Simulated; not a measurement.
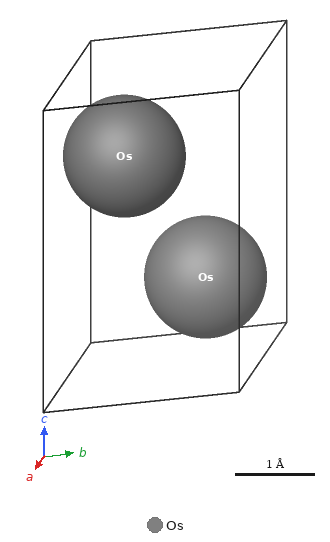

Figure 1. The starting structure (spheres-only view of the cell of the calculation, seen at an oblique angle). An atom can appear more than once, as a periodic image.

## Run report: Os, geometry relaxation

The run: geometry relaxation of Os (P6₃/mmc, 2 atoms in the cell). Method and program: DFT, PBE, PAW with the program's default frozen-core files, scalar-relativistic, no spin polarisation.

Its volume is 0.84 times that of the source entry. It belongs to a series of runs on one base structure; here: shape and atoms relaxed at 0.84 of the volume.

The program's output:
```
Engine: dft, aarch64-unknown-linux-gnu
Pseudopotentials: kind: paw
Pseudopotential: Os, paw, valence charge 16, recommended cutoff 420 eV (normal), Os.paw
Functional definition: PBE
  parameter kappa = 0.804
  parameter beta = 0.06672455060314922
  exchange = pbe_x(kappa = kappa, mu = beta*pi^2/3)
  correlation = pbe_c(beta = beta)
Crystal: 2 atoms, lattice volume = 23.990 Å³
Basis set: ecut = 420 eV, 463 PW (Γ), exchange–correlation on 36×36×60 points (8 copies of the dense FFT grid, shifted against one another)
Bands: 20, of which v1, the nominal top of the filled ones, is band 16 counted from 1 (15 counted from 0)
Symmetry: 24 space group operations
Space group: P63/mmc (ITA 194), of the structure as read, at distance tolerance 2.9e-5 Å
k-points: 222 of 3240
Non-local potential: Os, projectors of the file, l = 0: 3, l = 1: 2, l = 2: 2, l = 3: 1
PAW form: soft (Blöchl's): semilocal exchange-correlation on the pseudo side does not see the compensation charge
PAW one-centre angular grid: Os, 590 points (default); XC on 64 Gauss nodes
Initial density: superposition of atomic densities (neutral atoms: chi_scale 0, normalization atom), corrected by the library's trained network
Initial wavefunctions: pseudopotential atomic-orbital guess
Functional: x = pbe(κ = 0.804, μ = 0.2195149727645171), c = pbe(β = 0.06672455060314922)
SCF iter   1: F=—  HF=-22767.839219 eV  |F-HF|=—  |Δ(HF+E_count)|=         —  Δρ=1.02e-2  dr2=8.35e-3  ethr=1.77e-3  ⟨swp⟩=5.0  Hψ=17867  notcnv=0
preconditioner: auto → none  [metal: Δε(μ)=0.005 eV  Ē_g=8.388 eV  σ=0.080 eV  W_gap=0.01  n_scr=8 (ndim 8)  ℏωp=30.3 eV  f_vac=0.000  D(μ)=1.17/eV (n_scr^D=8)  sad-step TF]
SCF iter   2: F=—  HF=-22767.840540 eV  |F-HF|=—  |Δ(HF+E_count)|=   1.32e-3  Δρ=5.91e-3  dr2=2.72e-3  ethr=2.61e-5  ⟨swp⟩=1.6  Hψ=6931  notcnv=0
SCF iter   3: F=—  HF=-22767.841346 eV  |F-HF|=—  |Δ(HF+E_count)|=   8.06e-4  Δρ=2.97e-4  dr2=1.45e-5  ethr=8.51e-6  ⟨swp⟩=2.0  Hψ=6153  notcnv=0
SCF iter   4: F=—  HF=-22767.841347 eV  |F-HF|=—  |Δ(HF+E_count)|=   1.20e-6  Δρ=6.48e-5  dr2=2.92e-7  ethr=4.54e-8  ⟨swp⟩=2.7  Hψ=7818  notcnv=0
iter 5 did not close the SCF: its close was put off for the readings that it lacked (scf_convergence_deferred on its scf_iter line)
SCF iter   5: F=-22767.841347 eV  HF=-22767.841347 eV  |F-HF|=2.41e-9  |Δ(HF+E_count)|=   1.80e-7  Δρ=7.50e-6  dr2=6.88e-9  ethr=9.12e-10  ⟨swp⟩=2.1  Hψ=6460  notcnv=0
SCF iter   6: F=-22767.841347 eV  HF=-22767.841347 eV  |F-HF|=1.78e-10  |Δ(HF+E_count)|=  4.51e-10  Δρ=1.38e-6  dr2=3.00e-10  ethr=2.15e-11  ⟨swp⟩=1.6  Hψ=13872  notcnv=0
SCF 1 converged in 6 iterations: F = -22767.841347 eV  dr2 = 3.00e-10
  greatest PAW one-centre occupation: 1.000 electrons in one spin orbital (limit 2), on the Os atom at site 1 (counted from 0), in its partial waves of l = 0
relax step   1: F+E_penalty+E_count = -22767.84134699 eV  Δ(F+E_penalty+E_count) = +0.000e0 eV  max|allowed force component| = 1.665e-16 eV/Å  Δτ_max = 0.0000 Å  P = +104.591 GPa  Ω = 23.990 Å³  fix = [volume]  reactions: volume +104.591 GPa  (6 SCF iters, dr2 threshold 1.00e-7 eV, accepted)
Initial density: handed on by an earlier stage of this run
Initial wavefunctions: those handed on with the density
iter 1 solved again at ethr=1.58e-6 eV; its pass at ethr=3.10e-3 eV (dr2=5.06e-4 eV) is discarded
SCF iter   1: F=—  HF=-22767.840311 eV  |F-HF|=—  |Δ(HF+E_count)|=         —  Δρ=1.62e-3  dr2=4.56e-4  ethr=1.58e-6  ⟨swp⟩=2.0  Hψ=25736  notcnv=0
preconditioner: auto → none  [metal: Δε(μ)=0.011 eV  Ē_g=8.371 eV  σ=0.080 eV  W_gap=0.03  n_scr=8 (ndim 8)  ℏωp=30.3 eV  f_vac=0.000  D(μ)=1.07/eV (n_scr^D=8)]
SCF iter   2: F=—  HF=-22767.840166 eV  |F-HF|=—  |Δ(HF+E_count)|=   1.45e-4  Δρ=6.09e-4  dr2=4.45e-5  ethr=1.43e-6  ⟨swp⟩=2.3  Hψ=6172  notcnv=0
SCF iter   3: F=—  HF=-22767.840167 eV  |F-HF|=—  |Δ(HF+E_count)|=   1.19e-6  Δρ=1.21e-4  dr2=9.99e-7  ethr=1.39e-7  ⟨swp⟩=2.6  Hψ=6304  notcnv=0
iter 4 did not close the SCF: its close was put off for the readings that it lacked (scf_convergence_deferred on its scf_iter line)
SCF iter   4: F=-22767.840168 eV  HF=-22767.840168 eV  |F-HF|=8.22e-10  |Δ(HF+E_count)|=   2.55e-7  Δρ=8.29e-6  dr2=3.52e-9  ethr=3.12e-9  ⟨swp⟩=1.7  Hψ=6490  notcnv=0
iter 5 did not close the SCF: its close was put off for the readings that it lacked (scf_convergence_deferred on its scf_iter line)
SCF iter   5: F=-22767.840168 eV  HF=-22767.840168 eV  |F-HF|=1.78e-10  |Δ(HF+E_count)|=   1.18e-9  Δρ=1.05e-6  dr2=2.08e-10  ethr=1.10e-11  ⟨swp⟩=2.2  Hψ=6804  notcnv=0
SCF iter   6: F=-22767.840168 eV  HF=-22767.840168 eV  |F-HF|=0.00e0  |Δ(HF+E_count)|=  9.46e-11  Δρ=1.79e-7  dr2=1.84e-12  ethr=1.00e-12  ⟨swp⟩=1.0  Hψ=12948  notcnv=0
SCF 2 converged in 6 iterations: F = -22767.840168 eV  dr2 = 1.84e-12
relax step   2: F+E_penalty+E_count = -22767.84016759 eV  Δ(F+E_penalty+E_count) = +1.179e-3 eV  max|allowed force component| = 5.551e-17 eV/Å  Δτ_max = 0.0000 Å  P = +104.183 GPa  Ω = 23.990 Å³  energy of the carried Pulay correction = -7.315e-6 eV  fix = [volume]  (6 SCF iters, dr2 threshold 2.00e-7 eV, rejected (line search))
iter 1 solved again at ethr=3.02e-7 eV; its pass at ethr=3.10e-3 eV (dr2=9.66e-5 eV) is discarded
SCF iter   1: F=—  HF=-22767.844289 eV  |F-HF|=—  |Δ(HF+E_count)|=         —  Δρ=8.88e-4  dr2=1.38e-4  ethr=3.02e-7  ⟨swp⟩=2.4  Hψ=25698  notcnv=0
preconditioner: auto → none  [metal: Δε(μ)=0.022 eV  Ē_g=8.375 eV  σ=0.080 eV  W_gap=0.07  n_scr=8 (ndim 8)  ℏωp=30.3 eV  f_vac=0.000  D(μ)=1.13/eV (n_scr^D=8)]
SCF iter   2: F=—  HF=-22767.844245 eV  |F-HF|=—  |Δ(HF+E_count)|=   4.40e-5  Δρ=3.30e-4  dr2=1.32e-5  ethr=3.02e-7  ⟨swp⟩=2.7  Hψ=7141  notcnv=0
SCF iter   3: F=—  HF=-22767.844244 eV  |F-HF|=—  |Δ(HF+E_count)|=   8.95e-7  Δρ=6.59e-5  dr2=2.99e-7  ethr=4.13e-8  ⟨swp⟩=2.6  Hψ=6329  notcnv=0
SCF iter   4: F=—  HF=-22767.844244 eV  |F-HF|=—  |Δ(HF+E_count)|=   4.19e-7  Δρ=4.37e-6  dr2=9.55e-10  ethr=9.34e-10  ⟨swp⟩=1.4  Hψ=5446  notcnv=0
iter 5 did not close the SCF: its close was put off for the readings that it lacked (scf_convergence_deferred on its scf_iter line)
SCF iter   5: F=-22767.844244 eV  HF=-22767.844244 eV  |F-HF|=2.18e-11  |Δ(HF+E_count)|=  3.53e-10  Δρ=3.37e-7  dr2=1.78e-11  ethr=2.98e-12  ⟨swp⟩=2.6  Hψ=7463  notcnv=0
SCF iter   6: F=-22767.844244 eV  HF=-22767.844244 eV  |F-HF|=3.64e-12  |Δ(HF+E_count)|=  1.09e-11  Δρ=9.55e-8  dr2=1.10e-12  ethr=1.00e-12  ⟨swp⟩=3.0  Hψ=15033  notcnv=0
SCF 3 converged in 6 iterations: F = -22767.844244 eV  dr2 = 1.10e-12
relax step   3: F+E_penalty+E_count = -22767.84424354 eV  Δ(F+E_penalty+E_count) = -2.897e-3 eV  max|allowed force component| = 4.163e-17 eV/Å  Δτ_max = 0.0000 Å  P = +104.356 GPa  Ω = 23.990 Å³  energy of the carried Pulay correction = -3.324e-6 eV  fix = [volume]  reactions: volume +104.356 GPa  (6 SCF iters, accepted)
Initial wavefunctions: pseudopotential atomic-orbital guess (no wavefunctions were taken with the density)
iter 1 solved again at ethr=1.14e-8 eV; its pass at ethr=3.10e-3 eV (dr2=3.64e-6 eV) is discarded
SCF iter   1: F=—  HF=-22767.844233 eV  |F-HF|=—  |Δ(HF+E_count)|=         —  Δρ=2.12e-5  dr2=1.64e-8  ethr=1.14e-8  ⟨swp⟩=3.6  Hψ=30888  notcnv=0
preconditioner: auto → none  [metal: Δε(μ)=0.020 eV  Ē_g=8.375 eV  σ=0.080 eV  W_gap=0.06  n_scr=8 (ndim 8)  ℏωp=30.3 eV  f_vac=0.000  D(μ)=1.13/eV (n_scr^D=8)]
SCF iter   2: F=—  HF=-22767.844239 eV  |F-HF|=—  |Δ(HF+E_count)|=   5.68e-6  Δρ=9.78e-6  dr2=3.10e-9  ethr=5.12e-11  ⟨swp⟩=2.4  Hψ=7145  notcnv=0
iter 3 did not close the SCF: its close was put off for the readings that it lacked (scf_convergence_deferred on its scf_iter line)
SCF iter   3: F=-22767.844239 eV  HF=-22767.844239 eV  |F-HF|=4.37e-11  |Δ(HF+E_count)|=   1.66e-9  Δρ=1.02e-6  dr2=3.20e-11  ethr=9.70e-12  ⟨swp⟩=2.0  Hψ=6712  notcnv=0
iter 4 did not close the SCF: its close was put off for the readings that it lacked (scf_convergence_deferred on its scf_iter line)
SCF iter   4: F=-22767.844239 eV  HF=-22767.844239 eV  |F-HF|=3.64e-12  |Δ(HF+E_count)|=  4.73e-11  Δρ=1.15e-7  dr2=7.40e-13  ethr=1.00e-12  ⟨swp⟩=1.0  Hψ=4440  notcnv=0
iter 5 did not close the SCF: its close was put off for the readings that it lacked (scf_convergence_deferred on its scf_iter line)
SCF iter   5: F=-22767.844239 eV  HF=-22767.844239 eV  |F-HF|=1.09e-11  |Δ(HF+E_count)|=  3.64e-12  Δρ=1.39e-8  dr2=3.71e-14  ethr=1.00e-12  ⟨swp⟩=1.0  Hψ=4440  notcnv=0
iter 6 did not close the SCF: its close was put off for the readings that it lacked (scf_convergence_deferred on its scf_iter line)
SCF iter   6: F=-22767.844239 eV  HF=-22767.844239 eV  |F-HF|=1.09e-11  |Δ(HF+E_count)|=    0.00e0  Δρ=2.07e-9  dr2=3.89e-16  ethr=1.00e-12  ⟨swp⟩=1.0  Hψ=4440  notcnv=0
SCF iter   7: F=-22767.844239 eV  HF=-22767.844239 eV  |F-HF|=1.09e-11  |Δ(HF+E_count)|=    0.00e0  Δρ=5.68e-10  dr2=5.27e-17  ethr=1.00e-12  ⟨swp⟩=1.0  Hψ=9768  notcnv=0
SCF 4 converged in 7 iterations: F = -22767.844239 eV  dr2 = 5.27e-17
relax step   4: F+E_penalty+E_count = -22767.84423859 eV  Δ(F+E_penalty+E_count) = +4.946e-6 eV  max|allowed force component| = 3.701e-17 eV/Å  Δτ_max = 0.0000 Å  P = +104.357 GPa  Ω = 23.990 Å³  fix = [volume]  reactions: volume +104.357 GPa  stress off target by 3.78e-2 GPa on what of the cell is left free  SCF on the basis re-selected at this cell (its energy is not comparable with the rows above)  (7 SCF iters)
```

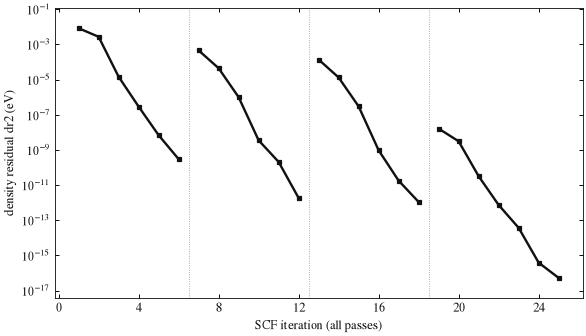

Figure 2. Convergence of the self-consistent field: density residual dr2 against the SCF iteration. The dotted lines part the SCF passes of the relaxation: geometry steps, rejected trials and re-solves on a re-selected basis. The passes take 6, 6, 6 and 7 iterations.

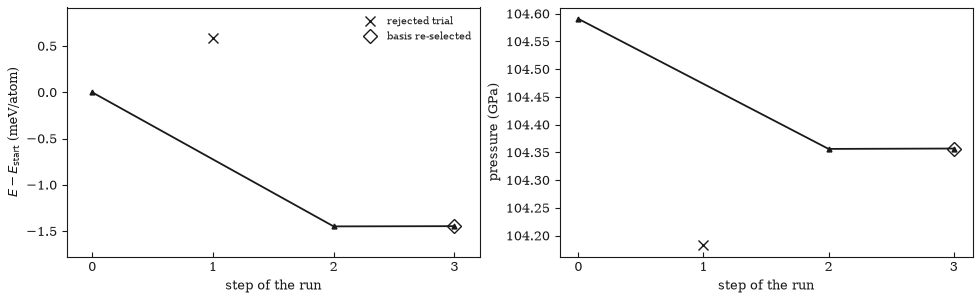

Figure 3. Progress of the relaxation, step by step (the first geometry is step 0 here and step 1 in the log).

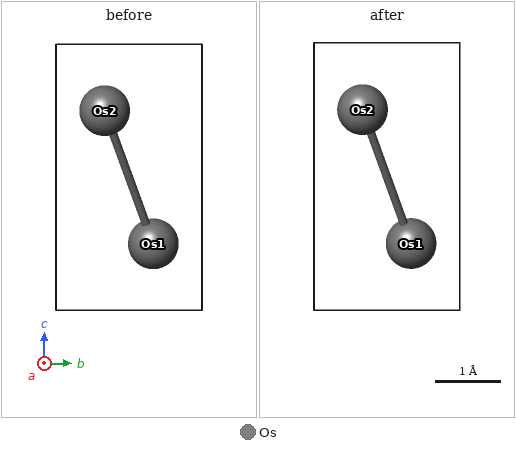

Figure 4. Before (left) and after (right) the relaxation, at one scale (ball-and-stick view of the cell of the calculation, along the a axis). No atom moves by more than 0.005 Å relative to the cell. The drawn cell changes at constant volume: a = b 2.598 → 2.592 Å (−0.3 %), c 4.104 → 4.124 Å (+0.5 %). Among the contacts that change: Os1–Os1 2.598 → 2.592 Å, Os1–Os2 2.542 → 2.548 Å. The space group stays P6_3/mmc (No. 194). After 2 geometry steps the energy has fallen by 1.4 meV per atom. All forces vanish by symmetry, so only the cell relaxes. The pressure goes from 104.59 to 104.36 GPa. The line search rejected the trial step at point 1 (counted from 0) and went back. A last SCF at the same geometry on a re-selected plane-wave basis shifts the energy by +0.0 meV per atom. (Atoms are counted from 1 in the order of the input.)

```
basis re-selected at this cell: Δ(F+E_penalty+E_count) = +4.946e-6 eV, ΔP = +0.001 GPa vs the last step (what re-selecting the basis moved, of the pressure what is left beyond the Pulay correction that the steps carried, after the strain that the cell walked since its last selection, with what the two solves' SCF thresholds leave and, on support functions, any second-order correction that the steps lacked; it is no measure of the basis error at this ecutwfc). This SCF's stress stands 3.78e-2 GPa from its target on what of the cell is left free (relax.cell.stress_tol is 8.00e-2 GPa) and its largest allowed force component is 3.70e-17 eV/Å (relax.f_tol is 5.00e-3 eV/Å): within both
SCF converged after 7 iterations
Free energy (F): -22767.844239 eV
Harris-Foulkes:  -22767.844239 eV  (|F-HF|=1.09e-11)
Internal energy: -22767.821089 eV  (E = F + TS)
E sigma→0 (E₀):  -22767.832664 eV
Entropy (-TS):   -0.023150 eV (-11.575 meV/atom)
Fermi energy:    31.153643 eV
--- Per-component energies (eV) ---
  E_band       = 17.543792
  E_kinetic    = 1142.807352
  E_local      = -1261.568852  (includes V_loc(G=0)·N_el)
  E_nonlocal   = 0.089278
  E_hartree    = 568.039317
  E_xc         = -540.065547
  E_vxc        = -577.093701  (∫ρ·V_xc dr)
  E_paw        = -18026.571305  (= ΣΔE_a)
  E_vpaw       = -422.768793  (= ΣTr[D̂ρ^β])
  E_aug_tail   = -0.000126  (compensation charges beyond the density's cutoff)
  E_ewald      = -4650.551204
  E_smearing   = -0.023150  (= −TS)
  E_closure    = 0.000000  (closes the sum)
  Σ components = -22767.844239   (vs F -22767.844239, Δ=0.00e0)
--- Forces (eV/Å), atoms counted from 1 ---
  atom   1  Os    -0.00000000     0.00000000     0.00000000
  atom   2  Os     0.00000000    -0.00000000     0.00000000
  max |Σ_I F_I| component: 5.55e-17 eV/Å
--- Stress (GPa, compression-positive) ---
      104.338026       0.000000       0.000000
        0.000000     104.338026      -0.000000
        0.000000      -0.000000     104.394757
  P = ⅓ Tr σ = 104.3569 GPa (1043.569 kbar)
--- Relaxed structure (3 steps of the walk, 2 accepted, 1 SCFs on fresh bases) ---
  F+E_penalty+E_count = -22767.84423859 eV   max|allowed force component| = 3.701e-17 eV/Å   (the final SCF, on the basis selected at the relaxed cell)
  cell:  # Å, volume = 23.9898 Å³
    - [2.5916177626867696, -9.253321540939348e-34, -1.2149728310563561e-19]
    - [-1.2958088813433848, 2.2444068193857327, 6.074864155281725e-20]
    - [-1.918936548761017e-19, -1.004764782250239e-33, 4.124330777763044]
  atoms:
    - { symbol: Os, position: [0.33333333333333337, 0.6666666666666667, 0.25] }
    - { symbol: Os, position: [0.6666666666666667, 0.33333333333333337, 0.75] }
```

Trajectory as extended XYZ (Å, eV, eV/Å), 4 frames, from step=1 to step=4:
```
2
Lattice="2.5982 0.0000 0.0000 -1.2991 2.2501 0.0000 0.0000 0.0000 4.1036" Properties=species:S:1:pos:R:3:forces:R:3 step=1 energy=-22767.84135 pressure_GPa=104.59
Os    0.0000    1.5001    1.0259    0.0000   0.0000   0.0000
Os    1.2991    0.7500    3.0777    0.0000   0.0000   0.0000
2
Lattice="2.5838 0.0000 0.0000 -1.2919 2.2377 0.0000 0.0000 0.0000 4.1493" Properties=species:S:1:pos:R:3:forces:R:3 step=2 energy=-22767.84017 pressure_GPa=104.18 accepted=F
Os    0.0000    1.4918    1.0373    0.0000   0.0000   0.0000
Os    1.2919    0.7459    3.1120    0.0000   0.0000   0.0000
2
Lattice="2.5916 0.0000 0.0000 -1.2958 2.2444 0.0000 0.0000 0.0000 4.1243" Properties=species:S:1:pos:R:3:forces:R:3 step=3 energy=-22767.84424 pressure_GPa=104.36
Os    0.0000    1.4963    1.0311    0.0000   0.0000   0.0000
Os    1.2958    0.7481    3.0932    0.0000   0.0000   0.0000
2
Lattice="2.5916 0.0000 0.0000 -1.2958 2.2444 0.0000 0.0000 0.0000 4.1243" Properties=species:S:1:pos:R:3:forces:R:3 step=4 energy=-22767.84424 pressure_GPa=104.36
Os    0.0000    1.4963    1.0311    0.0000   0.0000   0.0000
Os    1.2958    0.7481    3.0932    0.0000   0.0000   0.0000
```

This output came from the following input.

Input:
```yaml
crystal:
  lattice:
    - [2.5981672982, 0.0, 0.0]
    - [-1.2990836491, 2.2500788835, 0.0]
    - [0.0, 0.0, 4.1035635208]
  atoms:
    - { symbol: Os, position: [0.3333333333, 0.6666666667, 0.25] }
    - { symbol: Os, position: [0.6666666667, 0.3333333333, 0.75] }
kpoints:
  mp_grid: { grid: [18, 18, 10] }
scf:
  occupations: { method: fermi_dirac, width: 0.08 }
hamiltonian:
  xc: pbe
  pseudopotentials: { kind: paw }
output:
  forces: true
  stress: true
relax:
  f_tol: 0.005
  max_steps: 30
  cell: { stress_tol: 0.08, fix: [volume] }
```

Command:
```bash
dft run input.yaml --threads 1 --pin off --max-ram 2048MiB --backend cpu --events-out ev --progress --plain --runs-dir out
```

Key numbers:

- outcome: converged
- space group (tolerance 0.01 Å): P6₃/mmc (194)
- electrons treated: 32
- free energy: −22767.8442 eV
- Fermi energy: 31.154 eV
- pressure: 104.36 GPa
- final volume: 23.99 Å³
- largest force (length of the vector) at the end: under 0.001 eV/Å
- final cell: a = 2.592 Å, b = 2.592 Å, c = 4.124 Å, α = 90.00°, β = 90.00°, γ = 120.00°
- hardware: 1 thread of Arm Neoverse V1, 112 GiB of memory available, shared host
- wall time: 21 s
- peak memory: 0.36 GiB

Spin–orbit coupling is left out, which matters for Os. The cell is under a pressure of 104 GPa at this level, so it is not at its equilibrium volume.
